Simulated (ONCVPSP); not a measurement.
```yaml
element: nobelium
generator: ONCVPSP 4.0.1
type: optimised norm-conserving Vanderbilt (ONCV)
functional: PBE
relativity: scalar-relativistic
frozen_core: [Xe] 4f14 5d10 6s2
valence_charge: 22
reference_configuration: 5f14 6p6 7s2
partial_waves: 7s: rc 2.60 bohr, ncon 4, nbas 8, qcut 2.1 1/bohr, 2 projectors, debl 1.4 Ha; 6p: rc 1.65 bohr, ncon 3, nbas 7, qcut 4.7 1/bohr, 3 projectors, debl 1.4 Ha; d scattering state at 0.03 Ha: rc 2.45 bohr, ncon 4, nbas 7, qcut 3.8 1/bohr, 1 projector; 5f: rc 1.35 bohr, ncon 4, nbas 9, qcut 13 1/bohr, local
local_potential: the f channel
core_correction: none
```

In the d channel the program set the typed energies aside and used 0.050 Ha.

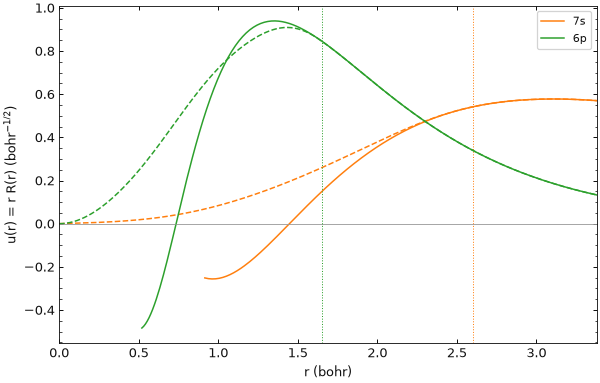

All-electron valence functions (solid) with their pseudo partners (dashed). Dotted lines mark the matching radii. The all-electron curves start outside the innermost oscillations, which aren't drawn.

Pseudo-waves: 7s has no node; 6p has no node.

- Cutoffs needed: 67 Ha and 76 Ha (the cutoffs at which the residual kinetic energy of the hardest occupied pseudo-wave falls to 1 and 0.1 mHa per electron)
- Ghost test: GHOST(-) flagged for s at -393.4 eV, s at -62.1 eV, d at -15.9 eV; GHOST(+) flagged for p at 104.0 eV
- Largest excitation error: +167 meV (all-electron minus pseudo) for 5f13 6p6 7s0, out of 4 test configurations

Time and hardware: the ONCVPSP run behind this took 6.5 s on one thread (processor not recorded).
